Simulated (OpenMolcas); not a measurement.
AlSiNH6O (SMILES O[SiH2][NH][AlH2]): methods side by side

AlSiNH6O: 10 atoms, total charge 0, spin state singlet. SMILES: `O[SiH2][NH][AlH2]`. The shape is that of a PBE0-D4/def2-TZVP optimisation. This is one conformer, not always the lowest.

```xyz
10

O    -1.8174   -0.6938   -1.0565
Si   -0.5766    0.3739   -0.8516
N     0.6933   -0.3823    0.0096
Al    1.2333   -0.0948    1.6863
H    -2.3998   -0.5479   -1.8031
H    -1.0002    1.5438   -0.0395
H    -0.1428    0.8313   -2.2032
H     1.1594   -1.1278   -0.4930
H     0.5084    1.0306    2.5252
H     2.4254   -0.9842    2.2287
```

Each level gives the energy change with the N3–H8 bond stretched from 1.013 to 1.317 Å (eV). The values are calculated.

| level | kind | program | value (eV) | less CCSD(T)/6-31G* | CPU time (all runs) |
| --- | --- | --- | --- | --- | --- |
| SVWN5/6-31G* (spherical functions) (restricted) | LDA | OpenMolcas | 0.98 | -0.06 | 56 s |
| revPBE/6-31G* (spherical functions) (restricted) | GGA | OpenMolcas | 0.98 | -0.06 | 80 s |
| M06-L/6-31G* (spherical functions) (restricted) | meta-GGA | OpenMolcas | 1.12 | +0.08 | 1.7 min |
| r2SCAN/6-31G* (spherical functions) (restricted) | meta-GGA | OpenMolcas | 1.07 | +0.03 | 1.7 min |
| B3LYP/6-31G* (spherical functions) (restricted) | global hybrid | OpenMolcas | 1.07 | +0.03 | 61 s |
| M06-2X/6-31G* (spherical functions) (restricted) | hybrid meta-GGA | OpenMolcas | 1.12 | +0.08 | 66 s |
| B3LYP/6-31G* (Cartesian functions) (restricted) | global hybrid | OpenMolcas | 1.08 | +0.04 | 63 s |
| CCSD(T)/6-31G* (spherical functions) (restricted) | coupled cluster or CI | OpenMolcas | 1.04 | 0.00 | 57 s |

CCSD(T)/6-31G* (spherical functions) (restricted) is the highest level here, not the true value. The first shape isn't each level's own minimum. The values span 0.98 to 1.12 eV. CPU times are rough (shared hosts).

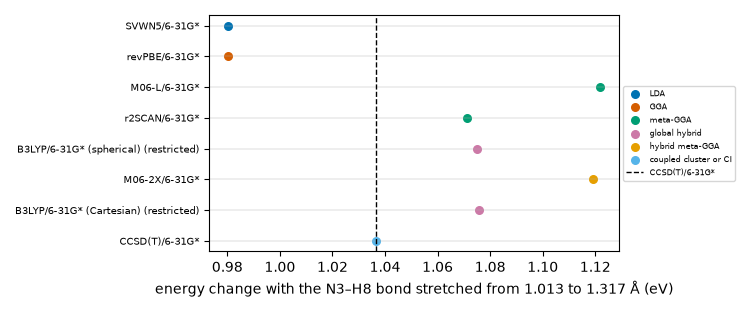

The values of the table, level by level.

Hardware used for the timed run behind this: one thread of AMD EPYC 7R43 (Zen 3). The machine was shared with other jobs.
